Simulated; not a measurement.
# MoW2: one candidate structure, part 3 of 3

Aim: relax MoW2 from this start, rutile type (P4_2/mnm, No. 136), and see where it ends.

DFT PBE, scalar-relativistic, plane waves, PAW.

## (4) Relaxing cell and atoms

input.yaml

```yaml
crystal:
  lattice:
    - [5.7799068541, 0.0, 0.0]
    - [0.0, 5.7799068541, 0.0]
    - [0.0, 0.0, 3.7570297862]
  atoms:
    - { symbol: Mo, position: [0.0, 0.0, 0.0] }
    - { symbol: Mo, position: [0.5, 0.5, 0.5] }
    - { symbol: W, position: [0.2981634224, 0.2981634224, 0.0] }
    - { symbol: W, position: [0.2018365776, 0.7981634224, 0.5] }
    - { symbol: W, position: [0.7018365776, 0.7018365776, 0.0] }
    - { symbol: W, position: [0.7981634224, 0.2018365776, 0.5] }
basis:
  ecutwfc: 420
kpoints:
  mp_grid: { grid: [6, 6, 10] }
hamiltonian:
  xc: pbe
scf:
  occupations: { method: gaussian, width: 0.1 }
output:
  forces: true
  stress: true
  eigenvalues: true
relax:
  adjacent_minimum: "off"
  f_tol: 0.01
  max_steps: 80
  cell: { stress_tol: 0.05 }
```

Log:

```text
Warning: RAYON_NUM_THREADS=1 ignored (pool sized by the plan → 1); use --threads N
[... 9 set-up lines as earlier in the session ...]
Crystal: 6 atoms, lattice volume = 125.512 Å³
Basis set: ecut = 420 eV, 2465 PW (Γ), exchange–correlation on 80×80×54 points (8 copies of the dense FFT grid, shifted against one another)
Bands: 51, of which v1, the nominal top of the filled ones, is band 42 counted from 1 (41 counted from 0)
[... 1 set-up line as earlier in the session ...]
Space group: P42/mnm (ITA 136), of the structure as read, at distance tolerance 5.0e-5 Å
k-points: 60 of 360
[... 8 set-up lines as earlier in the session ...]
SCF iter   1: F=—  HF=-51438.421646 eV  |F-HF|=—  |Δ(HF+E_count)|=         —  Δρ=1.12e-2  dr2=1.31e-1  ethr=1.77e-3  ⟨swp⟩=4.4  Hψ=11423  notcnv=0
preconditioner: auto → Kerker (q_TF=auto, 2.552 Å⁻¹)  [metal: Δε(μ)=0.024 eV  Ē_g=3.812 eV  σ=0.100 eV  W_gap=0.13  n_scr=38 (ndim 8)  ℏωp=19.9 eV  f_vac=0.000  D(μ)=7.63/eV (n_scr^D=70)]
SCF iter   2: F=—  HF=-51438.403450 eV  |F-HF|=—  |Δ(HF+E_count)|=   1.82e-2  Δρ=6.04e-3  dr2=3.50e-2  ethr=1.56e-4  ⟨swp⟩=1.0  Hψ=3541  notcnv=0
SCF iter   3: F=—  HF=-51438.397422 eV  |F-HF|=—  |Δ(HF+E_count)|=   6.03e-3  Δρ=9.31e-4  dr2=1.30e-3  ethr=4.17e-5  ⟨swp⟩=2.1  Hψ=3758  notcnv=0
SCF iter   4: F=—  HF=-51438.397246 eV  |F-HF|=—  |Δ(HF+E_count)|=   1.76e-4  Δρ=2.58e-4  dr2=1.60e-4  ethr=1.55e-6  ⟨swp⟩=2.2  Hψ=3777  notcnv=0
SCF iter   5: F=—  HF=-51438.397222 eV  |F-HF|=—  |Δ(HF+E_count)|=   2.34e-5  Δρ=7.92e-5  dr2=9.83e-6  ethr=1.90e-7  ⟨swp⟩=2.1  Hψ=3805  notcnv=0
SCF iter   6: F=—  HF=-51438.397200 eV  |F-HF|=—  |Δ(HF+E_count)|=   2.27e-5  Δρ=1.82e-5  dr2=4.51e-7  ethr=1.17e-8  ⟨swp⟩=2.1  Hψ=3894  notcnv=0
SCF iter   7: F=-51438.397200 eV  HF=-51438.397200 eV  |F-HF|=2.82e-9  |Δ(HF+E_count)|=   1.75e-7  Δρ=3.66e-6  dr2=1.47e-8  ethr=1.19e-10  ⟨swp⟩=10.2  Hψ=12195  notcnv=0
SCF 1 converged in 7 iterations: F = -51438.397200 eV  dr2 = 1.47e-8
relax step   1: F+E_penalty+E_count = -51438.39719988 eV  Δ(F+E_penalty+E_count) = +0.000e0 eV  max|allowed force component| = 1.121e-1 eV/Å  Δτ_max = 0.0000 Å  P = +0.215 GPa  Ω = 125.512 Å³  (7 SCF iters, dr2 threshold 1.00e-7 eV, accepted)
Crystal: 6 atoms, lattice volume = 125.860 Å³
Basis set: ecut = 420 eV, 2449 PW (Γ), exchange–correlation on 80×80×54 points (8 copies of the dense FFT grid, shifted against one another)
[... 2 set-up lines as earlier in the session ...]
iter 1 solved again at ethr=4.81e-6 eV; its pass at ethr=3.10e-3 eV (dr2=4.04e-3 eV) is discarded
SCF iter   1: F=—  HF=-51438.408064 eV  |F-HF|=—  |Δ(HF+E_count)|=         —  Δρ=2.00e-3  dr2=4.06e-3  ethr=4.81e-6  ⟨swp⟩=2.1  Hψ=16019  notcnv=0
preconditioner: auto → Kerker (q_TF=auto, 2.550 Å⁻¹)  [metal: Δε(μ)=0.021 eV  Ē_g=3.805 eV  σ=0.100 eV  W_gap=0.12  n_scr=38 (ndim 8)  ℏωp=19.9 eV  f_vac=0.000  D(μ)=7.84/eV (n_scr^D=70)]
SCF iter   2: F=—  HF=-51438.407399 eV  |F-HF|=—  |Δ(HF+E_count)|=   6.65e-4  Δρ=1.18e-3  dr2=1.41e-3  ethr=4.81e-6  ⟨swp⟩=1.0  Hψ=3060  notcnv=0
SCF iter   3: F=—  HF=-51438.407105 eV  |F-HF|=—  |Δ(HF+E_count)|=   2.94e-4  Δρ=1.50e-4  dr2=2.25e-5  ethr=1.67e-6  ⟨swp⟩=2.8  Hψ=5284  notcnv=0
SCF iter   4: F=—  HF=-51438.407105 eV  |F-HF|=—  |Δ(HF+E_count)|=   1.77e-8  Δρ=3.46e-5  dr2=1.52e-6  ethr=2.68e-8  ⟨swp⟩=2.2  Hψ=4667  notcnv=0
iter 5 did not close the SCF: its close was put off for the readings that it lacked (scf_convergence_deferred on its scf_iter line)
SCF iter   5: F=-51438.407105 eV  HF=-51438.407105 eV  |F-HF|=2.09e-8  |Δ(HF+E_count)|=   1.46e-7  Δρ=7.96e-6  dr2=1.11e-7  ethr=1.81e-9  ⟨swp⟩=2.3  Hψ=4004  notcnv=0
SCF iter   6: F=-51438.407105 eV  HF=-51438.407105 eV  |F-HF|=1.60e-9  |Δ(HF+E_count)|=   2.07e-9  Δρ=2.19e-6  dr2=8.49e-9  ethr=1.32e-10  ⟨swp⟩=3.1  Hψ=9459  notcnv=0
SCF 2 converged in 6 iterations: F = -51438.407105 eV  dr2 = 8.49e-9
relax step   2: F+E_penalty+E_count = -51438.40710489 eV  Δ(F+E_penalty+E_count) = -9.905e-3 eV  max|allowed force component| = 2.248e-2 eV/Å  Δτ_max = 0.0175 Å  P = -0.406 GPa  Ω = 125.860 Å³  energy of the carried Pulay correction = -9.748e-5 eV  (6 SCF iters, dr2 threshold 6.00e-7 eV, accepted)
Crystal: 6 atoms, lattice volume = 128.964 Å³
Basis set: ecut = 420 eV, 2535 PW (Γ), exchange–correlation on 80×80×54 points (8 copies of the dense FFT grid, shifted against one another)
iter 1 solved again at ethr=4.04e-4 eV; its pass at ethr=3.10e-3 eV (dr2=3.39e-1 eV) is discarded
SCF iter   1: F=—  HF=-51438.505787 eV  |F-HF|=—  |Δ(HF+E_count)|=         —  Δρ=1.91e-2  dr2=3.37e-1  ethr=4.04e-4  ⟨swp⟩=1.1  Hψ=17071  notcnv=0
preconditioner: auto → Kerker (q_TF=auto, 2.540 Å⁻¹)  [metal: Δε(μ)=0.009 eV  Ē_g=3.767 eV  σ=0.100 eV  W_gap=0.05  n_scr=38 (ndim 8)  ℏωp=19.6 eV  f_vac=0.000  D(μ)=6.95/eV (n_scr^D=66)]
SCF iter   2: F=—  HF=-51438.451111 eV  |F-HF|=—  |Δ(HF+E_count)|=   5.47e-2  Δρ=1.13e-2  dr2=1.21e-1  ethr=4.01e-4  ⟨swp⟩=1.0  Hψ=3060  notcnv=0
SCF iter   3: F=—  HF=-51438.429537 eV  |F-HF|=—  |Δ(HF+E_count)|=   2.16e-2  Δρ=1.37e-3  dr2=1.96e-3  ethr=1.44e-4  ⟨swp⟩=2.5  Hψ=5473  notcnv=0  defer=1
SCF iter   4: F=—  HF=-51438.429752 eV  |F-HF|=—  |Δ(HF+E_count)|=   2.15e-4  Δρ=3.04e-4  dr2=1.30e-4  ethr=2.33e-6  ⟨swp⟩=2.4  Hψ=5299  notcnv=0  defer=1
SCF iter   5: F=—  HF=-51438.429798 eV  |F-HF|=—  |Δ(HF+E_count)|=   4.61e-5  Δρ=8.44e-5  dr2=1.56e-5  ethr=1.54e-7  ⟨swp⟩=2.0  Hψ=3918  notcnv=0  defer=1
SCF iter   6: F=—  HF=-51438.429798 eV  |F-HF|=—  |Δ(HF+E_count)|=   1.93e-7  Δρ=2.50e-5  dr2=1.32e-6  ethr=1.86e-8  ⟨swp⟩=2.0  Hψ=3799  notcnv=0  defer=1
SCF iter   7: F=-51438.429798 eV  HF=-51438.429798 eV  |F-HF|=1.98e-8  |Δ(HF+E_count)|=   6.66e-8  Δρ=6.91e-6  dr2=8.81e-8  ethr=7.14e-10  ⟨swp⟩=6.4  Hψ=11359  notcnv=0
SCF 3 converged in 7 iterations: F = -51438.429798 eV  dr2 = 8.81e-8
relax step   3: F+E_penalty+E_count = -51438.42979750 eV  Δ(F+E_penalty+E_count) = -2.269e-2 eV  max|allowed force component| = 1.039e0 eV/Å  Δτ_max = 0.1780 Å  P = -5.508 GPa  Ω = 128.964 Å³  energy of the carried Pulay correction = -9.574e-4 eV  (7 SCF iters, dr2 threshold 6.00e-7 eV, accepted)
[... from here on, the SCF cycles and remarks between the steps are left out ...]
relax step   4: F+E_penalty+E_count = -51438.46138299 eV  Δ(F+E_penalty+E_count) = -3.159e-2 eV  max|allowed force component| = 4.942e-1 eV/Å  Δτ_max = 0.0860 Å  P = -3.291 GPa  Ω = 127.489 Å³  energy of the carried Pulay correction = -5.515e-4 eV  (6 SCF iters, dr2 threshold 6.00e-7 eV, accepted)
relax step   5: F+E_penalty+E_count = -51438.84514214 eV  Δ(F+E_penalty+E_count) = -3.838e-1 eV  max|allowed force component| = 9.193e-1 eV/Å  Δτ_max = 0.1039 Å  P = -5.317 GPa  Ω = 127.773 Å³  energy of the carried Pulay correction = -6.298e-4 eV  (6 SCF iters, dr2 threshold 6.00e-7 eV, accepted)
relax step   6: F+E_penalty+E_count = -51438.88947976 eV  Δ(F+E_penalty+E_count) = -4.434e-2 eV  max|allowed force component| = 1.310e0 eV/Å  Δτ_max = 0.0507 Å  P = -6.232 GPa  Ω = 128.266 Å³  energy of the carried Pulay correction = -7.657e-4 eV  (6 SCF iters, dr2 threshold 6.00e-7 eV, accepted)
relax step   7: F+E_penalty+E_count = -51439.87164881 eV  Δ(F+E_penalty+E_count) = -9.822e-1 eV  max|allowed force component| = 1.073e0 eV/Å  Δτ_max = 0.0125 Å  P = -4.363 GPa  Ω = 124.732 Å³  energy of the carried Pulay correction = +2.202e-4 eV  (6 SCF iters, dr2 threshold 6.00e-7 eV, accepted)
relax step   8: F+E_penalty+E_count = -51440.68683898 eV  Δ(F+E_penalty+E_count) = -8.152e-1 eV  max|allowed force component| = 2.545e-1 eV/Å  Δτ_max = 0.0305 Å  P = -0.080 GPa  Ω = 120.632 Å³  energy of the carried Pulay correction = +1.399e-3 eV  (6 SCF iters, dr2 threshold 6.00e-7 eV, accepted)
relax step   9: F+E_penalty+E_count = -51440.79446064 eV  Δ(F+E_penalty+E_count) = -1.076e-1 eV  max|allowed force component| = 2.898e-2 eV/Å  Δτ_max = 0.0012 Å  P = -0.350 GPa  Ω = 120.928 Å³  energy of the carried Pulay correction = +1.313e-3 eV  (6 SCF iters, dr2 threshold 6.00e-7 eV, accepted)
relax step  10: F+E_penalty+E_count = -51440.79564855 eV  Δ(F+E_penalty+E_count) = -1.188e-3 eV  max|allowed force component| = 1.013e-2 eV/Å  Δτ_max = 0.0043 Å  P = +0.352 GPa  Ω = 120.442 Å³  energy of the carried Pulay correction = +1.455e-3 eV  (6 SCF iters, dr2 threshold 6.00e-7 eV, accepted)
relax step  11: F+E_penalty+E_count = -51440.79571539 eV  Δ(F+E_penalty+E_count) = -6.684e-5 eV  max|allowed force component| = 2.063e-3 eV/Å  Δτ_max = 0.0009 Å  P = -0.226 GPa  Ω = 120.820 Å³  energy of the carried Pulay correction = +1.345e-3 eV  (6 SCF iters, dr2 threshold 3.28e-7 eV, accepted)
relax step  12: F+E_penalty+E_count = -51440.79586477 eV  Δ(F+E_penalty+E_count) = -1.494e-4 eV  max|allowed force component| = 7.301e-4 eV/Å  Δτ_max = 0.0000 Å  P = +0.000 GPa  Ω = 120.670 Å³  energy of the carried Pulay correction = +1.388e-3 eV  (6 SCF iters, dr2 threshold 1.32e-7 eV, accepted)
relax step  13: F+E_penalty+E_count = -51440.80249259 eV  Δ(F+E_penalty+E_count) = -6.628e-3 eV  max|allowed force component| = 7.519e-4 eV/Å  Δτ_max = 0.0000 Å  P = +0.086 GPa  Ω = 120.670 Å³  stress off target by 1.43e-1 GPa  SCF on the basis re-selected at this cell (its energy is not comparable with the rows above)  (6 SCF iters)
relax step  14: F+E_penalty+E_count = -51440.80255207 eV  Δ(F+E_penalty+E_count) = -5.948e-5 eV  max|allowed force component| = 1.036e-4 eV/Å  Δτ_max = 0.0008 Å  P = +0.006 GPa  Ω = 120.726 Å³  energy of the carried Pulay correction = -1.957e-5 eV  (6 SCF iters, dr2 threshold 5.09e-8 eV, accepted)
iter 1 solved again at ethr=4.23e-8 eV; its pass at ethr=3.10e-3 eV (dr2=3.55e-5 eV) is discarded
SCF iter   1: F=—  HF=-51440.802590 eV  |F-HF|=—  |Δ(HF+E_count)|=         —  Δρ=2.54e-6  dr2=1.51e-9  ethr=4.23e-8  ⟨swp⟩=3.8  Hψ=19784  notcnv=0
eigensolver tolerance schedule: the retry pair's looser diagonalisation over-reported the residual by 23499.27 of it (diagonalisation noise at 0.47 of the residual, at the tolerance the schedule requests for it); recorded, not acted on — ethr = c·dr2/N_el stays at c = 1.0e-1
preconditioner: auto → Kerker (q_TF=auto, 2.568 Å⁻¹)  [metal: Δε(μ)=0.010 eV  Ē_g=4.021 eV  σ=0.100 eV  W_gap=0.06  n_scr=38 (ndim 8)  ℏωp=20.3 eV  f_vac=0.000  D(μ)=7.42/eV (n_scr^D=78)]
SCF iter   2: F=—  HF=-51440.802567 eV  |F-HF|=—  |Δ(HF+E_count)|=   2.32e-5  Δρ=1.38e-6  dr2=4.28e-10  ethr=1.80e-12  ⟨swp⟩=4.0  Hψ=8946  notcnv=0
iter 3 did not close the SCF: its close was put off for the readings that it lacked (scf_convergence_deferred on its scf_iter line)
SCF iter   3: F=-51440.802567 eV  HF=-51440.802567 eV  |F-HF|=7.28e-12  |Δ(HF+E_count)|=  2.40e-10  Δρ=2.94e-7  dr2=5.39e-11  ethr=1.00e-12  ⟨swp⟩=2.0  Hψ=5135  notcnv=0
iter 4 did not close the SCF: its close was put off for the readings that it lacked (scf_convergence_deferred on its scf_iter line)
SCF iter   4: F=-51440.802567 eV  HF=-51440.802567 eV  |F-HF|=7.28e-12  |Δ(HF+E_count)|=    0.00e0  Δρ=1.02e-7  dr2=1.71e-11  ethr=1.00e-12  ⟨swp⟩=1.0  Hψ=3060  notcnv=0
iter 5 did not close the SCF: its close was put off for the readings that it lacked (scf_convergence_deferred on its scf_iter line)
SCF iter   5: F=-51440.802567 eV  HF=-51440.802567 eV  |F-HF|=7.28e-12  |Δ(HF+E_count)|=    0.00e0  Δρ=4.73e-8  dr2=3.93e-12  ethr=1.00e-12  ⟨swp⟩=1.0  Hψ=3060  notcnv=0
iter 6 did not close the SCF: its close was put off for the readings that it lacked (scf_convergence_deferred on its scf_iter line)
SCF iter   6: F=-51440.802567 eV  HF=-51440.802567 eV  |F-HF|=1.46e-11  |Δ(HF+E_count)|=  7.28e-12  Δρ=9.80e-9  dr2=1.30e-13  ethr=1.00e-12  ⟨swp⟩=1.0  Hψ=3060  notcnv=0
SCF iter   7: F=-51440.802567 eV  HF=-51440.802567 eV  |F-HF|=2.18e-11  |Δ(HF+E_count)|=  2.18e-11  Δρ=3.82e-9  dr2=1.62e-14  ethr=1.00e-12  ⟨swp⟩=1.6  Hψ=6694  notcnv=0
SCF 15 converged in 7 iterations: F = -51440.802567 eV  dr2 = 1.62e-14
relax step  15: F+E_penalty+E_count = -51440.80256652 eV  Δ(F+E_penalty+E_count) = -1.445e-5 eV  max|allowed force component| = 1.054e-4 eV/Å  Δτ_max = 0.0000 Å  P = +0.005 GPa  Ω = 120.726 Å³  stress off target by 1.83e-2 GPa  SCF on the basis re-selected at this cell (its energy is not comparable with the rows above)  (7 SCF iters)
basis re-selected at this cell: Δ(F+E_penalty+E_count) = -1.445e-5 eV, ΔP = -0.000 GPa vs the last step (what re-selecting the basis moved, of the pressure what is left beyond the Pulay correction that the steps carried, after the strain that the cell walked since its last selection, with what the two solves' SCF thresholds leave and, on support functions, any second-order correction that the steps lacked; it is no measure of the basis error at this ecutwfc). This SCF's stress stands 1.83e-2 GPa from its target on what of the cell is left free (relax.cell.stress_tol is 5.00e-2 GPa) and its largest allowed force component is 1.05e-4 eV/Å (relax.f_tol is 1.00e-2 eV/Å): within both
SCF converged after 7 iterations
Free energy (F): -51440.802567 eV
Harris-Foulkes:  -51440.802567 eV  (|F-HF|=2.18e-11)
Internal energy: -51440.765464 eV  (E = F + TS)
E sigma→0 (E₀):  -51440.784015 eV
Entropy (-TS):   -0.037102 eV (-6.184 meV/atom)
Fermi energy:    16.435321 eV
--- Per-component energies (eV) ---
  E_band       = -891.463486
  E_kinetic    = 2674.128090
  E_local      = -6199.439310  (includes V_loc(G=0)·N_el)
  E_nonlocal   = 300.556113
  E_hartree    = 2263.134111
  E_xc         = -1425.176540
  E_vxc        = -1400.743801  (∫ρ·V_xc dr)
  E_paw        = -40655.864950  (= ΣΔE_a)
  E_vpaw       = -792.232660  (= ΣTr[D̂ρ^β])
  E_aug_tail   = -0.000142  (compensation charges beyond the density's cutoff)
  E_ewald      = -8398.102836
  E_smearing   = -0.037102  (= −TS)
  E_closure    = 0.000000  (closes the sum)
  Σ components = -51440.802567   (vs F -51440.802567, Δ=0.00e0)
--- Forces (eV/Å), atoms counted from 1 ---
  atom   1  Mo    -0.00000000    -0.00000000    -0.00000000
  atom   2  Mo    -0.00000000     0.00000000    -0.00000000
  atom   3  W      0.00010538     0.00010538    -0.00000000
  atom   4  W     -0.00010538     0.00010538    -0.00000000
  atom   5  W     -0.00010538    -0.00010538     0.00000000
  atom   6  W      0.00010538    -0.00010538     0.00000000
  max |Σ_I F_I| component: 1.73e-18 eV/Å
--- Stress (GPa, compression-positive) ---
       -0.000944      -0.000000      -0.000000
       -0.000000      -0.000944      -0.000000
       -0.000000      -0.000000       0.018326
  P = ⅓ Tr σ = 0.0055 GPa (0.055 kbar)
--- Band table (eV; the first three rows and the last of 60) ---
  k-point 0: bands = ["-57.7396", "-57.7347", "-57.7347", "-57.7312", "-44.1401", "-44.1277", "-22.2893", "-22.2893", "-22.1177", "-22.0372", "-22.0372", "-22.0220", "-22.0116", "-21.9690", "-21.6818", "-21.6425", "-21.6425", "-21.6343", "-18.4295", "-18.4295", "-18.0567", "-18.0567", "-17.9658", "-17.9280", "9.0841", "11.3495", "11.7517", "11.7885", "11.7885", "11.8751", "12.2079", "13.5133", "13.9348", "14.3237", "14.5460", "14.5460", "14.6048", "14.6048", "14.8295", "16.3401", "16.3401", "17.1835", "17.1835", "17.1912", "17.5158", "17.5837", "17.7562", "18.0896", "18.1965", "18.1965", "18.3272"]
  k-point 1: bands = ["-57.7367", "-57.7321", "-57.7321", "-57.7288", "-44.1344", "-44.1226", "-22.2751", "-22.2751", "-22.1104", "-22.0338", "-22.0338", "-22.0240", "-22.0095", "-21.9723", "-21.7272", "-21.6980", "-21.6980", "-21.6826", "-18.4158", "-18.4158", "-18.0623", "-18.0623", "-18.0147", "-17.9771", "9.3601", "11.6806", "11.9178", "11.9825", "11.9876", "11.9876", "12.4498", "13.4485", "14.0979", "14.1403", "14.1403", "14.3300", "14.9303", "15.0145", "15.0145", "16.2415", "16.2415", "16.4310", "16.7090", "16.7090", "16.9883", "17.1436", "17.4482", "17.4482", "18.1157", "18.3873", "18.5770"]
  k-point 2: bands = ["-57.7292", "-57.7252", "-57.7252", "-57.7224", "-44.1194", "-44.1094", "-22.2372", "-22.2372", "-22.0904", "-22.0305", "-22.0256", "-22.0256", "-22.0045", "-21.9821", "-21.8432", "-21.8398", "-21.8398", "-21.8079", "-18.3786", "-18.3786", "-18.1393", "-18.1037", "-18.0803", "-18.0803", "10.1219", "12.2274", "12.2274", "12.2541", "12.2843", "12.6104", "12.9466", "13.2830", "14.0723", "14.0723", "14.1532", "14.4207", "15.0902", "15.0902", "15.2152", "15.6950", "15.6950", "16.0719", "16.2014", "16.2014", "16.2376", "17.0757", "17.3276", "17.3276", "17.8693", "18.2404", "19.0829"]
  k-point 59: bands = ["-57.7075", "-57.7075", "-57.7072", "-57.7072", "-44.0773", "-44.0773", "-22.2167", "-22.2167", "-22.1506", "-22.1506", "-22.1110", "-22.1110", "-22.0141", "-22.0141", "-22.0130", "-22.0130", "-22.0058", "-22.0058", "-18.4319", "-18.4319", "-18.2104", "-18.2104", "-18.2102", "-18.2102", "11.8667", "11.8667", "12.2734", "12.2734", "12.3225", "12.3225", "12.7813", "12.7813", "13.3862", "13.3862", "14.0678", "14.0678", "16.1973", "16.1973", "16.4809", "16.4809", "17.2704", "17.2704", "17.4787", "17.4787", "17.6386", "17.6386", "17.9168", "17.9168", "18.3943", "18.3943", "19.7427"]
--- Relaxed structure (13 steps of the walk, 13 accepted, 2 SCFs on fresh bases) ---
  F+E_penalty+E_count = -51440.80256652 eV   max|allowed force component| = 1.054e-4 eV/Å   (the final SCF, on the basis selected at the relaxed cell)
  cell:  # Å, volume = 120.7264 Å³
    - [6.444879884802869, 2.5776452716192166e-33, 0.0]
    - [2.5776452716192166e-33, 6.444879884802869, 0.0]
    - [0.0, 0.0, 2.9065161409579683]
  atoms:
    - { symbol: Mo, position: [-1.0004333517048953e-19, -3.033052090202975e-19, 0.0] }
    - { symbol: Mo, position: [0.5, 0.5, 0.5000000000000001] }
    - { symbol: W, position: [0.2674827688002053, 0.2674827688002053, 0.0] }
    - { symbol: W, position: [0.23251723119979473, 0.7674827688002053, 0.5000000000000001] }
    - { symbol: W, position: [0.7325172311997948, 0.7325172311997948, 0.0] }
    - { symbol: W, position: [0.7674827688002053, 0.23251723119979473, 0.5000000000000001] }
```

It took 2.9 min on 1 thread of an x86-64 CPU, shared host; peak memory 0.62 GiB.

Step by step:

```csv
step,energy from step 1 (eV/cell),largest force component (eV/Å),pressure (GPa),volume (Å³)
1,0.0000,0.1121,0.21,125.51
2,-0.0099,0.0225,-0.41,125.86
3,-0.0326,1.0391,-5.51,128.96
4,-0.0642,0.4942,-3.29,127.49
5,-0.4479,0.9193,-5.32,127.77
6,-0.4923,1.3102,-6.23,128.27
7,-1.4744,1.0727,-4.36,124.73
8,-2.2896,0.2545,-0.08,120.63
9,-2.3973,0.0290,-0.35,120.93
10,-2.3984,0.0101,0.35,120.44
11,-2.3985,0.0021,-0.23,120.82
12,-2.3987,0.0007,0.00,120.67
13,-2.4053,0.0008,0.09,120.67
14,-2.4054,0.0001,0.01,120.73
15,-2.4054,0.0001,0.01,120.73
```

Step 1 is the start. Steps 13, 15 each repeat the geometry before them on a plane-wave basis chosen anew, so the energy can jump there without any move.

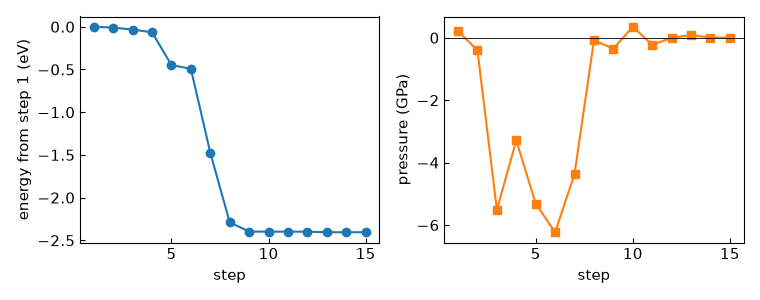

Energy and pressure along the relaxation.

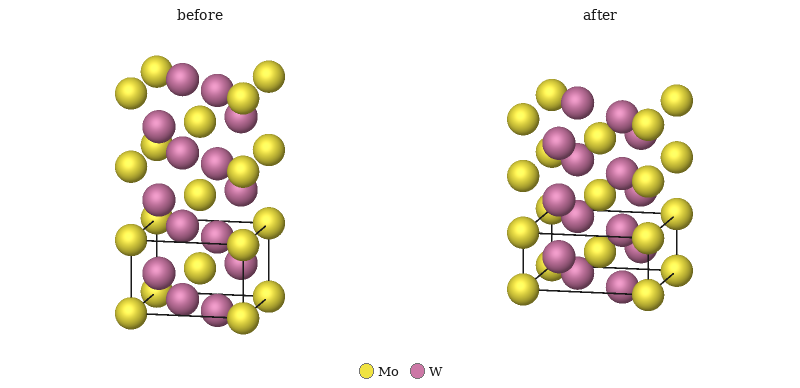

Before and after, at one scale.

|  | before | after | change |
| --- | --- | --- | --- |
| a (Å) | 5.780 | 6.445 | +11.5 % |
| b (Å) | 5.780 | 6.445 | +11.5 % |
| c (Å) | 3.757 | 2.907 | -22.6 % |
| volume (Å³/atom) | 20.92 | 20.12 | -3.8 % |
| shortest distance (Å) | 2.437 | 2.438 | 0.0 % |
| space group (0.01 Å) | P4_2/mnm | P4_2/mnm | same |

Forces and stress were held to the start's 16 operations: a distortion of lower symmetry was not tested.

## (5) Results

This closing draws on all 3 parts. Changes of volume or cell count from the first structure of part 1.

Formation energies count from the elements, computed with the same settings in runs not shown here.

```
                          quantity                                                                      value
                              cell  a = 6.445 Å, b = 6.445 Å, c = 2.907 Å, α = 90.00°, β = 90.00°, γ = 90.00°
                       space group                                                         P4_2/mnm (No. 136)
                            volume                                                              20.12 Å³/atom
                   gap on the mesh                                                               none (metal)
formation energy from the elements                                                             +1.760 eV/atom
```

What this shows: The space group stayed P4_2/mnm, and from the first guess the volume went from 16.57 to 20.12 Å³/atom. The formation energy of +1.76 eV/atom is positive, so the elements lie lower than this structure; another structure of the compound can lie lower. The runs treat W without spin-orbit coupling.
